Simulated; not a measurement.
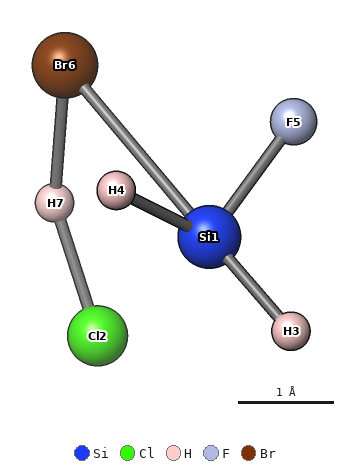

Figure 1. The input geometry (ball-and-stick view, seen at a tilt; atoms are numbered from 1 in the order of the input).

Geometry relaxation of SiH3BrClF

System: SiH3BrClF.
Method: RKS PBE/def2-SVP.

The input holds or restrains some coordinates. It belongs to a series of runs on one base structure; here: pulled along the bonds that form and break, towards end B. Figures and captions count atoms from 1; the log counts them from 0 in places.

Input file:
```yaml
crystal:
  periodic: [false, false, false]
  atoms:
    - { symbol: Si, position_ang: [0.0, 0.0, 0.0] }
    - { symbol: Cl, position_ang: [0.0, 0.0, 2.48] }
    - { symbol: H, position_ang: [1.3768, 0.0, -0.4862] }
    - { symbol: H, position_ang: [-0.6877, 1.1914, -0.4862] }
    - { symbol: F, position_ang: [-0.7489, -1.2974, -0.5295] }
    - { symbol: Br, position_ang: [-2.4768, 0.0, 0.823] }
    - { symbol: H, position_ang: [-1.4158, 0.0, 2.0742] }
basis:
  gaussian: { orbitals: def2-SVP }
hamiltonian:
  xc: pbe
relax:
  f_tol: 0.15
  max_steps: 25
  restrain:
    - { distance: [0, 5], at: 2.31, k: 30.0 }
    - { distance: [6, 1], at: 1.37, k: 30.0 }
    - { distance: [0, 1], at: 3.33, k: 30.0 }
    - { distance: [6, 5], at: 2.75, k: 30.0 }
```

Launch command:
```bash
dft run input.yaml --threads 2 --pin off --max-ram 3072MiB --backend cpu --events-out ev --progress --plain --runs-dir out
```

Log:
```
The last accepted step is kept in [file] (removed where the run ends without a failure and the disk answers)
Engine: dft, aarch64-unknown-linux-gnu
Functional definition: PBE
  parameter kappa = 0.804
  parameter beta = 0.06672455060314922
  exchange = pbe_x(kappa = kappa, mu = beta*pi^2/3)
  correlation = pbe_c(beta = beta)
1058 factors; their error is unknown
mean field evaluation 1: about -93171.2975 eV, gradient 3.3e1 eV
mean field evaluation 2: about -93163.1539 eV, gradient 7.8e1 eV
mean field evaluation 4: about -93173.2949 eV, gradient 3.3e0 eV
mean field evaluation 8: about -93173.2209 eV, gradient 1.3e-1 eV
mean field evaluation 16: about -93173.2210 eV, gradient 3.4e-5 eV
mean field -93173.22095224 eV, -3424.0527149172 hartree, gradient 3.4e-5 eV, S^2 0.000000; 0 other end points of the search recorded, 0 dependent functions left out
the calculation of the forces begins
reference -93173.22098191 eV, -3424.0527160078 hartree; 39, 39 occupied and 58, 58 virtual orbitals, 1058 factors
relax step   1: F+E_penalty+E_count = -93173.22095224 eV  Δ(F+E_penalty+E_count) = +0.000e0 eV  max|allowed force component| = 2.760e0 eV/Å  E_restraint = 30.81067529 eV  max|allowed force component, restraints' pulls added| = 2.726e1 eV/Å  Δτ_max = 0.0000 Å  (26 SCF iters, accepted)
  distance Si 0 - Br 5 = 2.6100 Å
  distance H 6 - Cl 1 = 1.4728 Å
  distance Si 0 - Cl 1 = 2.4800 Å
  distance H 6 - Br 5 = 1.6405 Å
these checks for a lower state are left out or cut short: starts, cluster_reference, orbital_swaps, neighbouring_geometries, increment
1058 factors; their error is unknown
mean field -93172.96207855 eV, -3424.0432014846 hartree, gradient 2.1e-5 eV, S^2 0.000000; 0 other end points of the search recorded, 0 dependent functions left out
[... from here on the field's lines of each further geometry are left out, up to the last ...]
relax step   2: F+E_penalty+E_count = -93172.96207855 eV  Δ(F+E_penalty+E_count) = +2.589e-1 eV  max|allowed force component| = 2.640e0 eV/Å  E_restraint = 13.85581236 eV  max|allowed force component, restraints' pulls added| = 1.807e1 eV/Å  Δτ_max = 0.1949 Å  (32 SCF iters, accepted)
relax step   3: F+E_penalty+E_count = -93172.77776056 eV  Δ(F+E_penalty+E_count) = +1.843e-1 eV  max|allowed force component| = 3.050e0 eV/Å  E_restraint = 4.16498248 eV  max|allowed force component, restraints' pulls added| = 9.580e0 eV/Å  Δτ_max = 0.1947 Å  (33 SCF iters, accepted)
relax step   4: F+E_penalty+E_count = -93173.19347579 eV  Δ(F+E_penalty+E_count) = -4.157e-1 eV  max|allowed force component| = 1.710e0 eV/Å  E_restraint = 0.33343118 eV  max|allowed force component, restraints' pulls added| = 2.323e0 eV/Å  Δτ_max = 0.1942 Å  (34 SCF iters, accepted)
relax step   5: F+E_penalty+E_count = -93173.84158505 eV  Δ(F+E_penalty+E_count) = -6.481e-1 eV  max|allowed force component| = 1.210e0 eV/Å  E_restraint = 0.01538213 eV  max|allowed force component, restraints' pulls added| = 8.989e-1 eV/Å  Δτ_max = 0.1920 Å  (34 SCF iters, accepted)
relax step   6: F+E_penalty+E_count = -93174.29838015 eV  Δ(F+E_penalty+E_count) = -4.568e-1 eV  max|allowed force component| = 1.201e0 eV/Å  E_restraint = 0.01186063 eV  max|allowed force component, restraints' pulls added| = 7.878e-1 eV/Å  Δτ_max = 0.1998 Å  (34 SCF iters, accepted)
relax step   7: F+E_penalty+E_count = -93174.70910841 eV  Δ(F+E_penalty+E_count) = -4.107e-1 eV  max|allowed force component| = 8.967e-1 eV/Å  E_restraint = 0.02201575 eV  max|allowed force component, restraints' pulls added| = 6.064e-1 eV/Å  Δτ_max = 0.1948 Å  (27 SCF iters, accepted)
relax step   8: F+E_penalty+E_count = -93174.98586853 eV  Δ(F+E_penalty+E_count) = -2.768e-1 eV  max|allowed force component| = 9.871e-1 eV/Å  E_restraint = 0.02023911 eV  max|allowed force component, restraints' pulls added| = 4.848e-1 eV/Å  Δτ_max = 0.1949 Å  (27 SCF iters, accepted)
relax step   9: F+E_penalty+E_count = -93175.11896778 eV  Δ(F+E_penalty+E_count) = -1.331e-1 eV  max|allowed force component| = 1.201e0 eV/Å  E_restraint = 0.01807735 eV  max|allowed force component, restraints' pulls added| = 5.829e-1 eV/Å  Δτ_max = 0.1956 Å  (27 SCF iters, accepted)
relax step  10: F+E_penalty+E_count = -93175.18352269 eV  Δ(F+E_penalty+E_count) = -6.455e-2 eV  max|allowed force component| = 1.073e0 eV/Å  E_restraint = 0.02337275 eV  max|allowed force component, restraints' pulls added| = 2.770e-1 eV/Å  Δτ_max = 0.1998 Å  (32 SCF iters, accepted)
relax step  11: F+E_penalty+E_count = -93175.22977949 eV  Δ(F+E_penalty+E_count) = -4.626e-2 eV  max|allowed force component| = 1.329e0 eV/Å  E_restraint = 0.02068325 eV  max|allowed force component, restraints' pulls added| = 1.063e0 eV/Å  Δτ_max = 0.1954 Å  (32 SCF iters, accepted)
relax step  12: F+E_penalty+E_count = -93175.29424257 eV  Δ(F+E_penalty+E_count) = -6.446e-2 eV  max|allowed force component| = 1.255e0 eV/Å  E_restraint = 0.01851390 eV  max|allowed force component, restraints' pulls added| = 1.050e0 eV/Å  Δτ_max = 0.1951 Å  (26 SCF iters, accepted)
relax step  13: F+E_penalty+E_count = -93175.37309195 eV  Δ(F+E_penalty+E_count) = -7.885e-2 eV  max|allowed force component| = 9.468e-1 eV/Å  E_restraint = 0.01551672 eV  max|allowed force component, restraints' pulls added| = 3.400e-1 eV/Å  Δτ_max = 0.2000 Å  (32 SCF iters, accepted)
relax step  14: F+E_penalty+E_count = -93175.40991481 eV  Δ(F+E_penalty+E_count) = -3.682e-2 eV  max|allowed force component| = 7.768e-1 eV/Å  E_restraint = 0.01924610 eV  max|allowed force component, restraints' pulls added| = 6.909e-2 eV/Å  Δτ_max = 0.2000 Å  (26 SCF iters, accepted)
relax step  15: F+E_penalty+E_count = -93175.38128102 eV  Δ(F+E_penalty+E_count) = +2.863e-2 eV  max|allowed force component| = 1.360e0 eV/Å  E_restraint = 0.01058629 eV  max|allowed force component, restraints' pulls added| = 1.189e0 eV/Å  Δτ_max = 0.1979 Å  (28 SCF iters, rejected (line search))
relax step  16: F+E_penalty+E_count = -93175.40714348 eV  Δ(F+E_penalty+E_count) = +2.771e-3 eV  max|allowed force component| = 9.658e-1 eV/Å  E_restraint = 0.01407715 eV  max|allowed force component, restraints' pulls added| = 3.690e-1 eV/Å  Δτ_max = 0.0970 Å  (27 SCF iters, accepted)
the calculation of the forces begins
reference -93175.41588719 eV, -3424.1333772891 hartree; 39, 39 occupied and 58, 58 virtual orbitals, 1058 factors
relax step  17: F+E_penalty+E_count = -93175.41585577 eV  Δ(F+E_penalty+E_count) = -8.712e-3 eV  max|allowed force component| = 8.377e-1 eV/Å  E_restraint = 0.01942853 eV  max|allowed force component, restraints' pulls added| = 5.971e-2 eV/Å  Δτ_max = 0.0787 Å  (27 SCF iters, accepted)
```

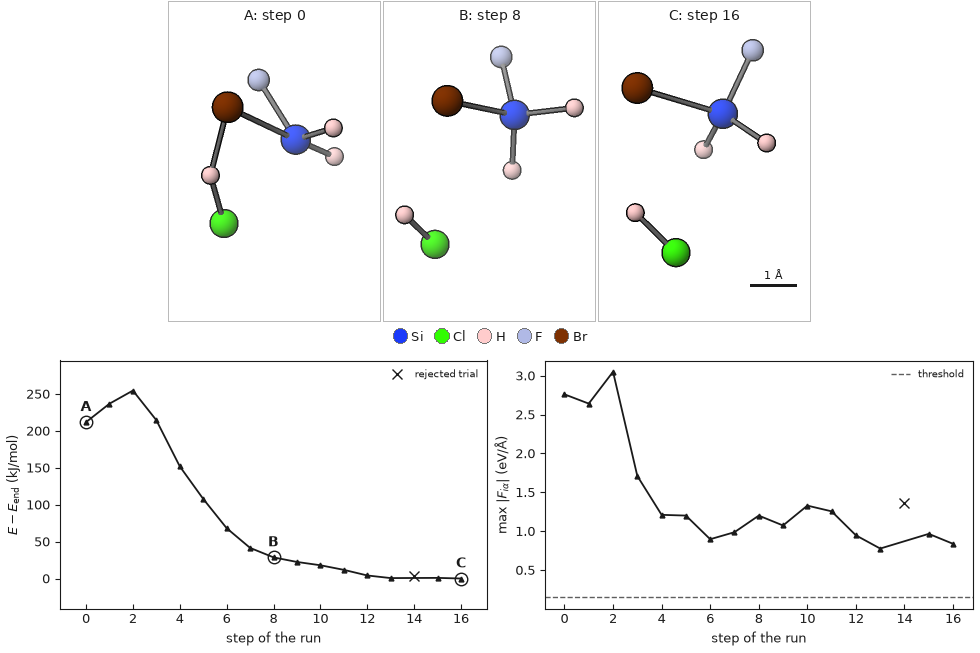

Figure 2. Frames of the restrained relaxation (ball-and-stick view, seen at a tilt) above the curves, on which the letters mark them (the first geometry is step 0 here and step 1 in the log).

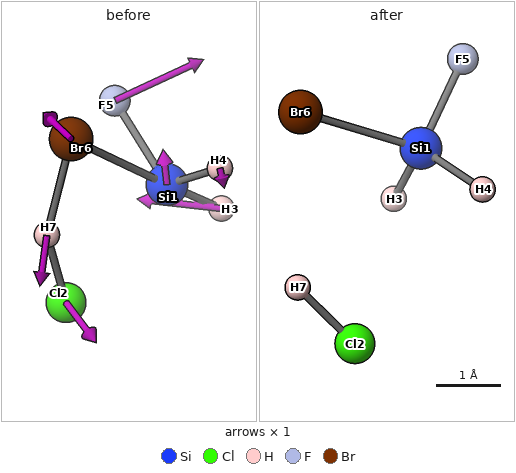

Figure 3. Before (left) and after (right) the restrained relaxation, at one scale (ball-and-stick view, seen at a tilt). The pink arrows give the displacements, at true length. After 16 geometry steps the energy has fallen by 211.8 kJ/mol. Largest force component: 2.8 eV/Å at the start, 0.84 eV/Å at the end. The line search rejected the trial step at point 14 (counted from 0) and went back. F5 moves most after the best rigid fit: 1.55 Å. Largest moves by element: F 1.55 Å, H 1.35 Å, Cl 0.95 Å, Br 0.91 Å, Si 0.59 Å. Among the contacts that change: Br6–H7 1.640 → 2.748 Å, Si1–Br6 2.610 → 2.293 Å, Cl2–H7 1.473 → 1.339 Å, Si1–F5 1.589 → 1.633 Å. Bonds break: Br6–H7 (1.64 → 2.75 Å). Among the angles that change: H3–Si1–Br6 178.9° → 107.9°, H4–Si1–Br6 70.0° → 108.5°, F5–Si1–Br6 70.0° → 106.6°. (Atoms are counted from 1 in the order of the input.)

```
  distance Si 0 - Br 5 = 2.2932 Å
  distance H 6 - Cl 1 = 1.3386 Å
  distance Si 0 - Cl 1 = 3.3347 Å
  distance H 6 - Br 5 = 2.7479 Å
1058 factors; their error is unknown
mean field -93175.41585577 eV, -3424.1333761343 hartree, gradient 1.0e-5 eV, S^2 0.000000; 1 other end points of the search recorded, 0 dependent functions left out
the calculation of the forces begins
reference -93175.41588719 eV, -3424.1333772891 hartree; 39, 39 occupied and 58, 58 virtual orbitals, 1058 factors
Total energy: -93175.41588719 eV, -3424.1333772891 hartree
Atom 0 at    -0.462746    -0.217960    -0.342271 Å, force    -0.461733    -0.192937     0.154437 eV/Å
Atom 1 at     0.249661     0.889522     2.721371 Å, force    -0.837731    -0.297557     0.135998 eV/Å
Atom 2 at     0.574941    -1.053300     0.326151 Å, force     0.000632     0.016817    -0.014483 eV/Å
Atom 3 at    -0.244227     1.254860    -0.353733 Å, force    -0.003013     0.012776    -0.006116 eV/Å
Atom 4 at    -0.601575    -0.726891    -1.887226 Å, force    -0.004356     0.010460    -0.023142 eV/Å
Atom 5 at    -2.473546    -0.649236     0.672328 Å, force     0.472280     0.127464    -0.185382 eV/Å
Atom 6 at    -0.994909     0.397004     2.738680 Å, force     0.833922     0.322977    -0.061312 eV/Å
Dipole moment:     0.064564     0.065709     0.159267 e Å
```

Trajectory as extended XYZ (Å, eV, eV/Å), 17 frames, from step=1 to step=17:
```
7
Properties=species:S:1:pos:R:3:forces:R:3 step=1 energy=-93173.22095
Si    0.0000    0.0000    0.0000   -1.1053   1.2397   1.0111
Cl    0.0000    0.0000    2.4800    2.5651   0.0266  -0.4303
H     1.3768    0.0000   -0.4862    0.9510  -0.4287   0.4052
H    -0.6877    1.1914   -0.4862    0.5872   0.8959  -0.2147
F    -0.7489   -1.2974   -0.5295    1.1340  -2.2426  -1.3256
Br   -2.4768    0.0000    0.8230   -2.7598   0.4940   0.9595
H    -1.4158    0.0000    2.0742   -1.3722   0.0151  -0.4052
7
Properties=species:S:1:pos:R:3:forces:R:3 step=2 energy=-93172.96208
Si   -0.0729    0.0158   -0.1165   -0.3449   0.4544   1.2630
Cl    0.0369    0.0003    2.6566    0.3969   0.0463  -0.7033
H     1.3784   -0.0049   -0.4803    0.2107  -0.3600   0.6007
H    -0.6938    1.2145   -0.4998    0.1018   1.9017  -0.8541
F    -0.7481   -1.3380   -0.5560    1.1253  -2.6404  -1.6125
Br   -2.5504    0.0061    0.6426   -1.0947   0.5966   1.6626
H    -1.3026    0.0002    2.2287   -0.3950   0.0014  -0.3565
7
Properties=species:S:1:pos:R:3:forces:R:3 step=3 energy=-93172.77776
Si   -0.1653    0.0230   -0.2228    0.5688   0.0373   1.3702
Cl    0.0623   -0.0011    2.8049    0.2307   0.0335  -0.3870
H     1.3667   -0.0091   -0.4667   -0.6784  -0.2895   0.6806
H    -0.7004    1.2525   -0.5219   -0.0968   2.6464  -1.2743
F    -0.7359   -1.3890   -0.5875    1.0815  -3.0496  -1.7687
Br   -2.5774    0.0194    0.4736   -0.7907   0.6270   1.5216
H    -1.2024   -0.0016    2.3957   -0.3150  -0.0050  -0.1425
7
Properties=species:S:1:pos:R:3:forces:R:3 step=4 energy=-93173.19348
Si   -0.2786    0.0168   -0.2933    0.3951  -0.1258   0.7386
Cl    0.1146   -0.0014    2.9422    0.0517   0.0182  -0.2864
H     1.3040   -0.0183   -0.4279   -1.1030  -0.1968   0.7099
H    -0.6967    1.3352   -0.5943    0.3893   1.7096  -1.1958
F    -0.6744   -1.4847   -0.6717    0.9393  -1.6189  -1.2371
Br   -2.5780    0.0551    0.3398   -0.5031   0.2169   1.2986
H    -1.1433   -0.0087    2.5805   -0.1692  -0.0033  -0.0278
7
Properties=species:S:1:pos:R:3:forces:R:3 step=5 energy=-93173.84159
Si   -0.3717    0.0080   -0.2976    0.1636  -0.1662  -0.2523
Cl    0.1757    0.0055    2.9903   -1.2103  -0.0015  -0.4781
H     1.1826   -0.0403   -0.3211   -0.6622  -0.0375   0.8989
H    -0.6223    1.4070   -0.7415    0.2196   0.1219  -0.7588
F    -0.5665   -1.5374   -0.8215    0.1517   0.1770  -0.5637
Br   -2.6058    0.0630    0.3768    0.2659  -0.1047   0.8919
H    -1.1444   -0.0117    2.6898    1.0717   0.0110   0.2621
7
Properties=species:S:1:pos:R:3:forces:R:3 step=6 energy=-93174.29838
Si   -0.3980    0.0036   -0.3141    0.0724  -0.2459  -0.1974
Cl    0.2058    0.0333    2.9681   -1.2008  -0.0075  -0.2391
H     1.1303   -0.0686   -0.1303   -0.6877   0.0030   0.7708
H    -0.5987    1.3743   -0.8538    0.1111   0.0482  -0.6875
F    -0.5675   -1.4795   -0.9961    0.0880   0.2361  -0.5337
Br   -2.5962    0.0249    0.4448    0.5286  -0.0508   0.7212
H    -1.1282    0.0061    2.7567    1.0884   0.0169   0.1657
7
Properties=species:S:1:pos:R:3:forces:R:3 step=7 energy=-93174.70911
Si   -0.4139   -0.0009   -0.3335   -0.2831  -0.0881  -0.5333
Cl    0.2223    0.0398    2.9471   -0.8967  -0.0003   0.0523
H     1.0491   -0.0764    0.0466   -0.4794  -0.0169   0.6064
H    -0.5850    1.3388   -0.9907    0.1437  -0.2256  -0.4110
F    -0.5565   -1.4297   -1.1345    0.1109   0.3623  -0.3097
Br   -2.5596    0.0146    0.5102    0.5657  -0.0456   0.5493
H    -1.1087    0.0078    2.8303    0.8390   0.0143   0.0460
7
Properties=species:S:1:pos:R:3:forces:R:3 step=8 energy=-93174.98587
Si   -0.4367    0.0029   -0.3665   -0.2726  -0.0531  -0.3478
Cl    0.2452    0.0458    2.9098   -0.9847  -0.0017   0.3626
H     0.9503   -0.0834    0.2145   -0.4848   0.0005   0.3057
H    -0.5530    1.2893   -1.1190    0.0616  -0.0820  -0.2563
F    -0.5289   -1.3700   -1.2509    0.0371   0.1349  -0.2456
Br   -2.5352    0.0064    0.5779    0.6563  -0.0240   0.2344
H    -1.0940    0.0030    2.9096    0.9871   0.0254  -0.0529
7
Properties=species:S:1:pos:R:3:forces:R:3 step=9 energy=-93175.11897
Si   -0.4432    0.0021   -0.4077   -0.4577  -0.0670  -0.3412
Cl    0.2575    0.0732    2.8680   -1.1100  -0.0248   0.7438
H     0.8322   -0.1017    0.3692   -0.3355  -0.0219  -0.0713
H    -0.5237    1.2567   -1.2226    0.0723  -0.0597  -0.0500
F    -0.5087   -1.3231   -1.3672    0.0591   0.1247  -0.0358
Br   -2.4859   -0.0034    0.6387    0.5711  -0.0217  -0.0567
H    -1.0805   -0.0098    2.9969    1.2006   0.0703  -0.1888
7
Properties=species:S:1:pos:R:3:forces:R:3 step=10 energy=-93175.18352
Si   -0.4564   -0.0372   -0.4133   -0.4734  -0.1678  -0.3506
Cl    0.2538    0.2635    2.8486   -0.9536  -0.0583   0.7481
H     0.7603   -0.2848    0.4042   -0.1567  -0.0762  -0.0264
H    -0.4583    1.2874   -1.1086    0.0207   0.0006   0.0046
F    -0.5166   -1.2381   -1.5274   -0.0296   0.1506   0.0280
Br   -2.4798   -0.1143    0.6625    0.5192  -0.0473  -0.1918
H    -1.0555    0.0175    3.0092    1.0734   0.1983  -0.2119
7
Properties=species:S:1:pos:R:3:forces:R:3 step=11 energy=-93175.22978
Si   -0.4610   -0.0746   -0.4073   -0.4748   0.0293  -0.2519
Cl    0.2515    0.4583    2.8326   -1.2185  -0.3025   0.6612
H     0.7042   -0.4433    0.4413   -0.1374  -0.0953  -0.0644
H    -0.4091    1.3057   -1.0014    0.0454  -0.1193   0.1057
F    -0.5363   -1.1601   -1.6293   -0.0255   0.0656   0.0061
Br   -2.4851   -0.1877    0.6618    0.4819  -0.0698  -0.2029
H    -1.0166   -0.0044    2.9775    1.3289   0.4920  -0.2538
7
Properties=species:S:1:pos:R:3:forces:R:3 step=12 energy=-93175.29424
Si   -0.4742   -0.1108   -0.3930   -0.4157  -0.0726  -0.3663
Cl    0.2534    0.6280    2.8009   -1.1891  -0.4346   0.4695
H     0.6337   -0.6241    0.4615   -0.1169  -0.0567  -0.0871
H    -0.3538    1.3337   -0.8333   -0.0006  -0.3438   0.1285
F    -0.5394   -1.0693   -1.7320   -0.0344   0.3191   0.3084
Br   -2.5048   -0.3073    0.6553    0.5015  -0.0264  -0.2366
H    -0.9673    0.0438    2.9158    1.2552   0.6150  -0.2164
7
Properties=species:S:1:pos:R:3:forces:R:3 step=13 energy=-93175.37309
Si   -0.4742   -0.1540   -0.3708   -0.4333  -0.0572   0.0012
Cl    0.2445    0.7706    2.7592   -0.9223  -0.3960   0.2757
H     0.5918   -0.8040    0.4454   -0.0801  -0.0355  -0.0878
H    -0.3036    1.3131   -0.6408    0.0017  -0.1584   0.0561
F    -0.5615   -0.9347   -1.8077   -0.0054   0.0995   0.1036
Br   -2.5077   -0.4380    0.6514    0.4926   0.0258  -0.2101
H    -0.9416    0.1411    2.8386    0.9468   0.5218  -0.1387
7
Properties=species:S:1:pos:R:3:forces:R:3 step=14 energy=-93175.40991
Si   -0.4669   -0.1964   -0.3467   -0.5092  -0.1113   0.0320
Cl    0.2160    0.9146    2.7223   -0.7760  -0.4349   0.1667
H     0.5700   -0.9828    0.3749    0.0073  -0.0231   0.0129
H    -0.2475    1.2748   -0.4527    0.0033  -0.0159   0.0215
F    -0.5910   -0.7976   -1.8619    0.0061   0.0247   0.0395
Br   -2.4955   -0.5558    0.6593    0.4916   0.0740  -0.1811
H    -0.9376    0.2373    2.7800    0.7768   0.4865  -0.0915
7
Properties=species:S:1:pos:R:3:forces:R:3 step=15 energy=-93175.38128 accepted=F
Si   -0.4730   -0.2180   -0.3417   -0.3895  -0.2221  -0.0326
Cl    0.2829    0.8810    2.7164   -1.3605  -0.4463   0.1434
H     0.5536   -1.0572    0.3458   -0.0228   0.0514  -0.0736
H    -0.2520    1.2614   -0.3448   -0.0453  -0.1071  -0.0049
F    -0.5815   -0.7181   -1.9013   -0.0178   0.0885   0.2563
Br   -2.4835   -0.6747    0.6672    0.4933   0.1692  -0.2170
H    -0.9989    0.4196    2.7336    1.3425   0.4663  -0.0716
7
Properties=species:S:1:pos:R:3:forces:R:3 step=16 energy=-93175.40714
Si   -0.4669   -0.2086   -0.3401   -0.4800  -0.1031   0.0391
Cl    0.2513    0.8876    2.7252   -0.9658  -0.4118   0.1418
H     0.5768   -1.0084    0.3586   -0.0121  -0.0150   0.0034
H    -0.2612    1.2669   -0.4039    0.0105  -0.0195   0.0146
F    -0.5894   -0.7671   -1.8712    0.0019   0.0127   0.0298
Br   -2.4930   -0.5994    0.6586    0.4919   0.0873  -0.1603
H    -0.9699    0.3230    2.7481    0.9536   0.4493  -0.0684
7
Properties=species:S:1:pos:R:3:forces:R:3 step=17 energy=-93175.41586
Si   -0.4627   -0.2180   -0.3423   -0.4617  -0.1929   0.1544
Cl    0.2497    0.8895    2.7214   -0.8377  -0.2976   0.1360
H     0.5749   -1.0533    0.3262    0.0006   0.0168  -0.0145
H    -0.2442    1.2549   -0.3537   -0.0030   0.0128  -0.0061
F    -0.6016   -0.7269   -1.8872   -0.0044   0.0105  -0.0231
Br   -2.4735   -0.6492    0.6723    0.4723   0.1275  -0.1854
H    -0.9949    0.3970    2.7387    0.8339   0.3230  -0.0613
```

Results in brief:

- outcome: converged under the restraints of the input
- total energy: −93175.4159 eV
- mean-field energy: −93175.4159 eV
- largest force (length of the vector) at the end, held atoms and coordinates included: 0.899 eV/Å
- hardware: 2 threads of Arm Neoverse V1, 24 GiB of memory available, shared host
- wall time: 36 s (CPU time 70 s)
- peak memory: 0.15 GiB
